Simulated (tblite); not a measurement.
**Geometry relaxation of C3H9AlClN (part 1 of 2)**

System: C3H9AlClN.
Method: GFN2-xTB geometry optimisation, gas phase (tblite 0.8.0).

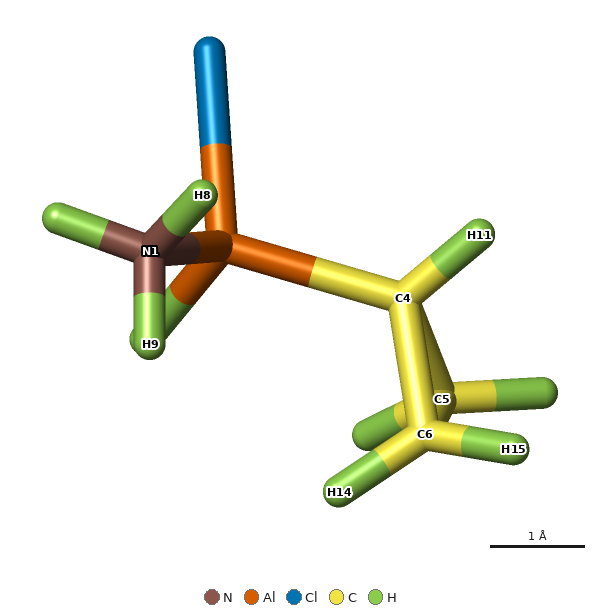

**Figure 1.** The structure as given in the input (stick view, seen at a tilt; atoms are numbered from 1 in the order of the input). Sticks mark near contacts.

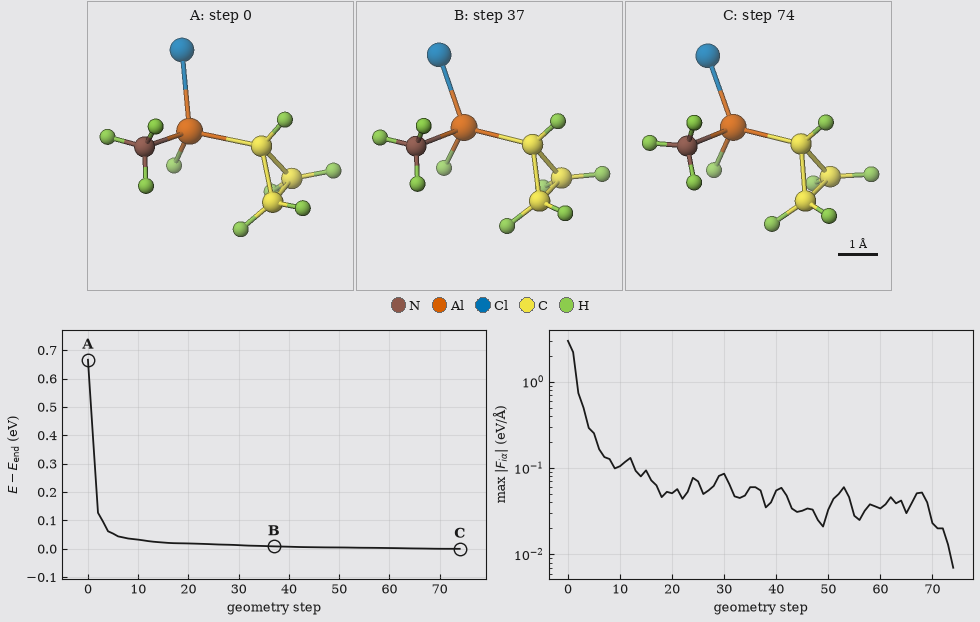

**Figure 2.** Frames of the relaxation (ball-and-stick view, seen at a tilt) above the curves, on which the letters mark them (steps are counted from 0).

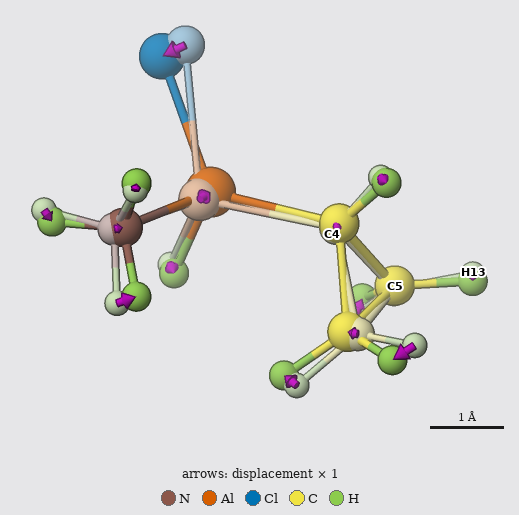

**Figure 3.** Start (faint) and end (solid) with the displacements as pink arrows, at true length (ball-and-stick view, seen at a tilt). The two geometries are laid on each other by the best rigid fit. Over 74 geometry steps the energy falls by 0.666 eV. The largest force component goes from 3 to 0.007 eV/Å. The largest moves after the best rigid fit, 0.37 Å, are those of Cl3 and H15. By element the largest moves are H 0.37 Å, Cl 0.37 Å, Al 0.25 Å, C 0.16 Å, N 0.13 Å. Among the contacts that change: N1–Al2 1.923 → 2.097 Å, Al2–Cl3 2.205 → 2.043 Å, Al2–H10 1.610 → 1.552 Å, C5–C6 1.517 → 1.485 Å. Among the angles that change: Cl3–Al2–C4 109.8° → 125.2°, N1–Al2–H10 108.8° → 96.9°, N1–Al2–C4 109.6° → 99.3°. (Atoms are counted from 1 in the order of the input.)

These pictures come from the run below.

### Input
```
{"job": {"kind": "relax", "xc": "GFN2-xTB", "basis": "xTB"}, "charge": 0, "multiplicity": 1}
N      2.187900    -0.719300     0.288300
Al     0.924400     0.718800     0.473000
Cl     1.904800     2.614600    -0.081900
C     -0.644900     0.391700    -0.726800
C     -2.012300     0.520900    -0.059800
C     -1.468000    -0.855200    -0.393700
H      3.032000    -0.520900     0.857800
H      2.461900    -0.807700    -0.709100
H      1.751500    -1.614100     0.611900
H      0.441300     0.790900     2.006900
H     -0.643800     0.635300    -1.801300
H     -2.023000     0.754600     1.020200
H     -2.823700     0.858300    -0.742600
H     -1.143200    -1.433200     0.501200
H     -1.949300    -1.326700    -1.265900
```

The first line tells a small driver script what to run in tblite; the rest is the geometry in Å.

Command:
```bash
OMP_NUM_THREADS=1 python <driver script> task.json out
```

### The program's output
```
step      E/eV     max force
  0    -532.69910    3.151
  1    -532.97102    2.311
  2    -533.23850    0.872
  3    -533.26963    0.530
  4    -533.30369    0.312
  5    -533.31180    0.280
  6    -533.32168    0.183
  7    -533.32539    0.148
  8    -533.32919    0.144
  9    -533.33122    0.116
 10    -533.33321    0.123
 11    -533.33566    0.128
 12    -533.33838    0.149
 13    -533.34048    0.116
 14    -533.34201    0.105
 15    -533.34338    0.122
 16    -533.34474    0.082
 17    -533.34560    0.067
 18    -533.34598    0.048
 19    -533.34626    0.063
 20    -533.34664    0.059
 21    -533.34713    0.068
 22    -533.34766    0.060
 23    -533.34822    0.072
 24    -533.34887    0.100
 25    -533.34965    0.089
 26    -533.35036    0.055
 27    -533.35083    0.064
 28    -533.35123    0.068
 29    -533.35179    0.098
 30    -533.35262    0.103
 31    -533.35357    0.068
 32    -533.35430    0.067
 33    -533.35476    0.047
 34    -533.35516    0.052
 35    -533.35569    0.064
 36    -533.35632    0.067
 37    -533.35689    0.069
 38    -533.35733    0.047
 39    -533.35772    0.051
 40    -533.35816    0.062
 41    -533.35869    0.070
 42    -533.35917    0.062
 43    -533.35951    0.039
 44    -533.35975    0.041
 45    -533.35997    0.044
 46    -533.36021    0.047
 47    -533.36044    0.039
 48    -533.36059    0.033
 49    -533.36068    0.025
 50    -533.36077    0.037
 51    -533.36091    0.045
 52    -533.36114    0.054
 53    -533.36145    0.066
 54    -533.36172    0.049
 55    -533.36188    0.029
 56    -533.36199    0.029
 57    -533.36214    0.033
 58    -533.36234    0.043
 59    -533.36258    0.041
 60    -533.36281    0.040
 61    -533.36305    0.054
 62    -533.36333    0.060
 63    -533.36367    0.051
 64    -533.36399    0.049
 65    -533.36424    0.045
 66    -533.36443    0.046
 67    -533.36465    0.052
 68    -533.36495    0.055
 69    -533.36524    0.046
 70    -533.36541    0.030
 71    -533.36549    0.022
 72    -533.36553    0.021
 73    -533.36557    0.014
 74    -533.36560    0.010
```

### Trajectory as extended XYZ (Å, eV, eV/Å), 32 of the 75 frames kept, from step=0 to step=74
```
15
Properties=species:S:1:pos:R:3:forces:R:3 step=0 energy=-532.69910
N     2.1879   -0.7193    0.2883    0.5630  -1.1630   0.1040
Al    0.9244    0.7188    0.4730   -1.0400   2.9730   0.0960
Cl    1.9048    2.6146   -0.0819   -0.3790  -1.4920   0.3960
C    -0.6449    0.3917   -0.7268    0.0990  -0.5140   0.2000
C    -2.0123    0.5209   -0.0598    0.3430  -0.5910  -0.6210
C    -1.4680   -0.8552   -0.3937   -0.1630   0.8100   0.0550
H     3.0320   -0.5209    0.8578   -0.4070  -0.2540  -0.3680
H     2.4619   -0.8077   -0.7091   -0.0600  -0.0600   0.5770
H     1.7515   -1.6141    0.6119    0.5690   0.7490  -0.3540
H     0.4413    0.7909    2.0069    0.4350  -0.3800  -0.4260
H    -0.6438    0.6353   -1.8013   -0.1950  -0.0470   0.3320
H    -2.0230    0.7546    1.0202   -0.2790   0.1710  -0.9480
H    -2.8237    0.8583   -0.7426    0.5370  -0.0220   1.1180
H    -1.1432   -1.4332    0.5012   -0.3910   0.0980  -1.0850
H    -1.9493   -1.3267   -1.2659    0.3680  -0.2780   0.9240
15
Properties=species:S:1:pos:R:3:forces:R:3 step=2 energy=-533.23850
N     2.2079   -0.7476    0.2882   -0.4610   0.7380   0.0510
Al    0.8749    0.8658    0.4775   -0.6820   0.1220   0.2100
Cl    1.8860    2.5373   -0.0610    0.3430   0.1200  -0.0330
C    -0.6300    0.3729   -0.7238    0.1320   0.0150   0.0550
C    -2.0002    0.5043   -0.0764    0.2990   0.1230   0.0170
C    -1.4741   -0.8343   -0.3937    0.2170  -0.0500  -0.1280
H     3.0196   -0.5343    0.8444    0.3880  -0.0710   0.1960
H     2.4612   -0.8134   -0.6857    0.1680  -0.1460  -0.3350
H     1.7726   -1.5965    0.6006   -0.0860  -0.4410   0.1100
H     0.4648    0.7711    1.9850    0.2280  -0.1480  -0.1080
H    -0.6537    0.6320   -1.7834   -0.0600  -0.0200  -0.0680
H    -2.0377    0.7639    0.9689   -0.1040   0.2180   0.0650
H    -2.8018    0.8604   -0.6896   -0.3150   0.2910   0.0060
H    -1.1630   -1.4300    0.4468    0.0070  -0.3240   0.0180
H    -1.9311   -1.3436   -1.2198   -0.0750  -0.4280  -0.0570
15
Properties=species:S:1:pos:R:3:forces:R:3 step=5 energy=-533.31180
N     2.1886   -0.7183    0.2917    0.0420  -0.0830   0.0120
Al    0.8234    0.9034    0.4922    0.0720   0.0240  -0.0270
Cl    1.9098    2.5322   -0.0590    0.2020   0.0610   0.0160
C    -0.6223    0.3702   -0.7278   -0.1230  -0.0040  -0.1350
C    -1.9881    0.5115   -0.0818   -0.1570  -0.0140  -0.0100
C    -1.4626   -0.8378   -0.4017   -0.0640  -0.0940   0.0170
H     3.0301   -0.5447    0.8460   -0.1640  -0.0410  -0.1110
H     2.4681   -0.8222   -0.6877   -0.0590   0.0420   0.2060
H     1.7795   -1.6040    0.5994    0.0920   0.2530  -0.0760
H     0.4847    0.7555    1.9788    0.0380  -0.0920   0.1890
H    -0.6587    0.6297   -1.7849    0.0100  -0.0050  -0.1310
H    -2.0466    0.7820    0.9643    0.0350   0.0810   0.0100
H    -2.8135    0.8802   -0.6749    0.0140   0.0820   0.0380
H    -1.1658   -1.4531    0.4366    0.0330  -0.1000  -0.0190
H    -1.9309   -1.3766   -1.2131    0.0320  -0.1100   0.0210
15
Properties=species:S:1:pos:R:3:forces:R:3 step=7 energy=-533.32539
N     2.1843   -0.7104    0.2931   -0.0400   0.0570   0.0110
Al    0.8131    0.9166    0.4946    0.1340   0.0120  -0.0620
Cl    1.9313    2.5342   -0.0568    0.0940  -0.0450   0.0590
C    -0.6292    0.3687   -0.7368   -0.0380   0.0140  -0.0060
C    -1.9927    0.5105   -0.0836   -0.0970  -0.0690   0.0180
C    -1.4640   -0.8429   -0.4028   -0.1080  -0.0400   0.0400
H     3.0245   -0.5497    0.8408    0.0530   0.0740   0.0650
H     2.4666   -0.8220   -0.6773   -0.0110   0.0660  -0.0960
H     1.7853   -1.5933    0.5955   -0.1070  -0.0130   0.0450
H     0.4937    0.7441    1.9900    0.0270  -0.0530   0.0920
H    -0.6600    0.6284   -1.7952   -0.0270  -0.0340  -0.0810
H    -2.0465    0.7930    0.9631    0.0690   0.0010  -0.0670
H    -2.8178    0.8925   -0.6689    0.0040   0.0000   0.0020
H    -1.1641   -1.4670    0.4324    0.0230   0.0360  -0.0540
H    -1.9290   -1.3948   -1.2100    0.0230  -0.0070   0.0340
15
Properties=species:S:1:pos:R:3:forces:R:3 step=10 energy=-533.33321
N     2.1811   -0.7024    0.2943    0.0320  -0.0150  -0.0080
Al    0.8219    0.9187    0.4903   -0.0590  -0.0470   0.0240
Cl    1.9558    2.5316   -0.0485    0.0640  -0.0650   0.0600
C    -0.6389    0.3689   -0.7421    0.0260  -0.0050   0.0190
C    -2.0033    0.5034   -0.0845    0.0490   0.0500  -0.0390
C    -1.4738   -0.8469   -0.4005    0.0600   0.0230  -0.0380
H     3.0236   -0.5434    0.8436   -0.0300   0.0440   0.0070
H     2.4628   -0.8125   -0.6790   -0.0280   0.0540   0.0030
H     1.7760   -1.5847    0.5979   -0.0520   0.0650   0.0080
H     0.5025    0.7326    2.0037    0.0620  -0.0130  -0.1050
H    -0.6649    0.6222   -1.8073   -0.0560  -0.0600   0.0690
H    -2.0380    0.7987    0.9574    0.0170  -0.0140   0.0020
H    -2.8221    0.8982   -0.6674   -0.0570  -0.0390  -0.0120
H    -1.1597   -1.4707    0.4272    0.0070   0.0290   0.0250
H    -1.9274   -1.4057   -1.2070   -0.0360  -0.0070  -0.0140
15
Properties=species:S:1:pos:R:3:forces:R:3 step=12 energy=-533.33838
N     2.1810   -0.6966    0.2945    0.0070  -0.0130  -0.0050
Al    0.8238    0.9176    0.4885   -0.0610  -0.0520   0.0050
Cl    1.9809    2.5198   -0.0341    0.0420  -0.0540   0.0490
C    -0.6425    0.3687   -0.7434    0.0170  -0.0190  -0.0370
C    -2.0072    0.5024   -0.0889    0.0460   0.0570  -0.0250
C    -1.4767   -0.8479   -0.4020    0.0800   0.0030  -0.0190
H     3.0219   -0.5324    0.8485   -0.1030  -0.0200  -0.0670
H     2.4572   -0.7987   -0.6831   -0.0230   0.0090   0.1160
H     1.7610   -1.5731    0.6017    0.0530   0.1310  -0.0480
H     0.5163    0.7220    2.0027    0.0330  -0.0040  -0.0970
H    -0.6753    0.6105   -1.8094   -0.0100  -0.0100   0.0160
H    -2.0290    0.8007    0.9509   -0.0350  -0.0080   0.0570
H    -2.8308    0.8974   -0.6669   -0.0140  -0.0560  -0.0020
H    -1.1557   -1.4684    0.4242   -0.0110   0.0060   0.0730
H    -1.9293   -1.4138   -1.2049   -0.0220   0.0290  -0.0160
15
Properties=species:S:1:pos:R:3:forces:R:3 step=14 energy=-533.34201
N     2.1794   -0.6904    0.2944   -0.0680   0.0800   0.0000
Al    0.8209    0.9151    0.4871    0.0140  -0.0100  -0.0530
Cl    2.0012    2.5068   -0.0204    0.0180  -0.0470   0.0400
C    -0.6431    0.3676   -0.7461    0.0050  -0.0060  -0.0490
C    -2.0066    0.5045   -0.0928    0.0090  -0.0190   0.0330
C    -1.4743   -0.8485   -0.4039    0.0050  -0.0090   0.0390
H     3.0166   -0.5253    0.8493   -0.0300  -0.0180  -0.0260
H     2.4526   -0.7887   -0.6817    0.0130  -0.0210   0.0340
H     1.7523   -1.5597    0.6024    0.0320   0.0210  -0.0260
H     0.5284    0.7139    1.9956   -0.0160  -0.0110  -0.0160
H    -0.6834    0.6017   -1.8103    0.0310   0.0350  -0.0750
H    -2.0249    0.8016    0.9488   -0.0470  -0.0100   0.0260
H    -2.8378    0.8932   -0.6664    0.0410  -0.0560   0.0090
H    -1.1540   -1.4661    0.4258   -0.0220   0.0110   0.0520
H    -1.9318   -1.4177   -1.2037    0.0150   0.0590   0.0150
15
Properties=species:S:1:pos:R:3:forces:R:3 step=17 energy=-533.34560
N     2.1705   -0.6764    0.2940   -0.0090   0.0020  -0.0150
Al    0.8201    0.9101    0.4792   -0.0020   0.0300  -0.0240
Cl    2.0220    2.4906   -0.0034    0.0310   0.0090   0.0110
C    -0.6434    0.3664   -0.7541   -0.0040   0.0180  -0.0030
C    -2.0041    0.5038   -0.0922    0.0020  -0.0260   0.0210
C    -1.4712   -0.8491   -0.4006   -0.0090   0.0070   0.0260
H     3.0085   -0.5199    0.8477    0.0220   0.0320   0.0320
H     2.4503   -0.7821   -0.6778    0.0200  -0.0080  -0.0630
H     1.7473   -1.5459    0.6001   -0.0360  -0.0550   0.0090
H     0.5360    0.7057    1.9869   -0.0480  -0.0150   0.0110
H    -0.6868    0.5980   -1.8200    0.0120   0.0150  -0.0260
H    -2.0269    0.8006    0.9503   -0.0090   0.0010  -0.0140
H    -2.8392    0.8820   -0.6656    0.0180  -0.0190   0.0000
H    -1.1548   -1.4622    0.4345    0.0020   0.0050   0.0030
H    -1.9325   -1.4134   -1.2009    0.0110   0.0040   0.0320
15
Properties=species:S:1:pos:R:3:forces:R:3 step=19 energy=-533.34626
N     2.1689   -0.6747    0.2929    0.0280  -0.0530  -0.0190
Al    0.8204    0.9108    0.4763   -0.0180   0.0140   0.0120
Cl    2.0278    2.4883    0.0004    0.0330   0.0190   0.0060
C    -0.6441    0.3671   -0.7559   -0.0020   0.0110   0.0030
C    -2.0041    0.5022   -0.0911    0.0030   0.0150  -0.0100
C    -1.4712   -0.8489   -0.3985    0.0270   0.0040  -0.0020
H     3.0073   -0.5172    0.8487   -0.0290   0.0180  -0.0040
H     2.4507   -0.7813   -0.6798    0.0060  -0.0070  -0.0030
H     1.7447   -1.5455    0.5998   -0.0010   0.0040  -0.0140
H     0.5343    0.7032    1.9863   -0.0430  -0.0080  -0.0170
H    -0.6867    0.5982   -1.8234   -0.0040   0.0010   0.0150
H    -2.0276    0.8006    0.9500   -0.0010   0.0100   0.0100
H    -2.8383    0.8788   -0.6655   -0.0100  -0.0080  -0.0090
H    -1.1546   -1.4613    0.4363    0.0170  -0.0040   0.0130
H    -1.9319   -1.4125   -1.1985   -0.0030  -0.0190   0.0160
15
Properties=species:S:1:pos:R:3:forces:R:3 step=21 energy=-533.34713
N     2.1688   -0.6764    0.2896    0.0060  -0.0270  -0.0130
Al    0.8187    0.9142    0.4736    0.0130  -0.0040   0.0290
Cl    2.0388    2.4864    0.0065    0.0110   0.0030   0.0120
C    -0.6447    0.3693   -0.7580    0.0030   0.0000   0.0100
C    -2.0035    0.5016   -0.0903   -0.0070   0.0320  -0.0230
C    -1.4686   -0.8483   -0.3957    0.0310  -0.0020  -0.0130
H     3.0034   -0.5116    0.8501   -0.0570  -0.0120  -0.0350
H     2.4523   -0.7811   -0.6836    0.0050  -0.0190   0.0470
H     1.7409   -1.5457    0.5982    0.0380   0.0350  -0.0340
H     0.5278    0.6990    1.9833   -0.0360   0.0030  -0.0320
H    -0.6871    0.5986   -1.8264   -0.0180  -0.0070   0.0350
H    -2.0289    0.8015    0.9501    0.0100   0.0160   0.0140
H    -2.8381    0.8737   -0.6659   -0.0320   0.0040  -0.0120
H    -1.1528   -1.4602    0.4398    0.0340   0.0050   0.0130
H    -1.9313   -1.4131   -1.1933   -0.0020  -0.0270   0.0020
15
Properties=species:S:1:pos:R:3:forces:R:3 step=24 energy=-533.34887
N     2.1655   -0.6787    0.2808   -0.0640   0.0770  -0.0010
Al    0.8172    0.9205    0.4709    0.0430  -0.0220  -0.0090
Cl    2.0627    2.4813    0.0221   -0.0250  -0.0230   0.0230
C    -0.6448    0.3744   -0.7604   -0.0010   0.0040   0.0190
C    -2.0022    0.5034   -0.0905   -0.0190  -0.0190   0.0040
C    -1.4594   -0.8468   -0.3904   -0.0320   0.0040   0.0140
H     2.9895   -0.5017    0.8493    0.0140  -0.0190   0.0010
H     2.4580   -0.7849   -0.6876    0.0250  -0.0280  -0.0110
H     1.7374   -1.5449    0.5903    0.0110  -0.0390  -0.0110
H     0.5078    0.6909    1.9718   -0.0210   0.0140   0.0060
H    -0.6905    0.5990   -1.8285   -0.0210  -0.0070   0.0080
H    -2.0309    0.8058    0.9508    0.0200   0.0150  -0.0440
H    -2.8419    0.8625   -0.6683   -0.0110   0.0120   0.0100
H    -1.1437   -1.4555    0.4491    0.0450   0.0430  -0.0190
H    -1.9290   -1.4173   -1.1811    0.0350  -0.0120   0.0080
15
Properties=species:S:1:pos:R:3:forces:R:3 step=26 energy=-533.35036
N     2.1583   -0.6765    0.2729   -0.0220   0.0280  -0.0010
Al    0.8205    0.9226    0.4689   -0.0270  -0.0270  -0.0310
Cl    2.0807    2.4763    0.0369   -0.0280  -0.0200   0.0220
C    -0.6457    0.3790   -0.7604   -0.0170   0.0100  -0.0070
C    -2.0035    0.5040   -0.0914   -0.0060  -0.0290   0.0140
C    -1.4538   -0.8450   -0.3853   -0.0280   0.0090   0.0200
H     2.9769   -0.4955    0.8474    0.0370  -0.0020   0.0250
H     2.4648   -0.7909   -0.6899    0.0160  -0.0040  -0.0390
H     1.7369   -1.5459    0.5816   -0.0230  -0.0480   0.0060
H     0.4878    0.6858    1.9626    0.0060   0.0170   0.0280
H    -0.6956    0.5985   -1.8285   -0.0090   0.0000  -0.0210
H    -2.0302    0.8112    0.9483    0.0050   0.0170  -0.0390
H    -2.8470    0.8548   -0.6701    0.0140   0.0100   0.0240
H    -1.1306   -1.4477    0.4557    0.0330   0.0430  -0.0080
H    -1.9240   -1.4229   -1.1706    0.0500  -0.0030   0.0060
15
Properties=species:S:1:pos:R:3:forces:R:3 step=29 energy=-533.35179
N     2.1529   -0.6754    0.2667    0.0560  -0.0810  -0.0010
Al    0.8194    0.9203    0.4645   -0.0520  -0.0100   0.0170
Cl    2.0910    2.4697    0.0518   -0.0250  -0.0120   0.0150
C    -0.6494    0.3836   -0.7623   -0.0140   0.0030  -0.0420
C    -2.0062    0.5025   -0.0916    0.0030   0.0330  -0.0130
C    -1.4515   -0.8429   -0.3797    0.0470  -0.0010  -0.0130
H     2.9691   -0.4914    0.8475   -0.0290  -0.0120  -0.0140
H     2.4710   -0.7951   -0.6940   -0.0160   0.0190   0.0270
H     1.7345   -1.5494    0.5744    0.0050   0.0300  -0.0140
H     0.4737    0.6843    1.9590    0.0230   0.0130  -0.0010
H    -0.7015    0.5975   -1.8311   -0.0110   0.0040  -0.0310
H    -2.0282    0.8186    0.9431   -0.0070   0.0200   0.0440
H    -2.8505    0.8509   -0.6686   -0.0180   0.0060  -0.0030
H    -1.1150   -1.4362    0.4607    0.0190   0.0050   0.0400
H    -1.9136   -1.4289   -1.1623    0.0170  -0.0170  -0.0100
15
Properties=species:S:1:pos:R:3:forces:R:3 step=31 energy=-533.35357
N     2.1493   -0.6800    0.2575    0.0340  -0.0590   0.0030
Al    0.8096    0.9168    0.4587    0.0190   0.0200   0.0560
Cl    2.1026    2.4569    0.0762   -0.0300  -0.0030   0.0050
C    -0.6555    0.3911   -0.7701    0.0080   0.0110  -0.0430
C    -2.0083    0.5029   -0.0921    0.0030   0.0490  -0.0230
C    -1.4432   -0.8395   -0.3721    0.0650   0.0050  -0.0210
H     2.9570   -0.4866    0.8477   -0.0420  -0.0300  -0.0260
H     2.4792   -0.7996   -0.6996   -0.0220   0.0200   0.0480
H     1.7302   -1.5543    0.5632    0.0250   0.0300  -0.0150
H     0.4561    0.6835    1.9531    0.0200  -0.0060  -0.0150
H    -0.7112    0.5970   -1.8395   -0.0250   0.0040  -0.0440
H    -2.0274    0.8313    0.9389    0.0030  -0.0010   0.0550
H    -2.8564    0.8448   -0.6660   -0.0440  -0.0110  -0.0280
H    -1.0908   -1.4178    0.4725   -0.0010  -0.0080   0.0360
H    -1.8955   -1.4385   -1.1504   -0.0140  -0.0200   0.0130
```

Timing: the GFN2-xTB geometry optimisation behind this (15 atoms in its input) took 0.39 s of wall time on one thread of Arm Neoverse V2, with a peak memory of 0.18 GiB. The host was shared with other jobs, which can slow a run.
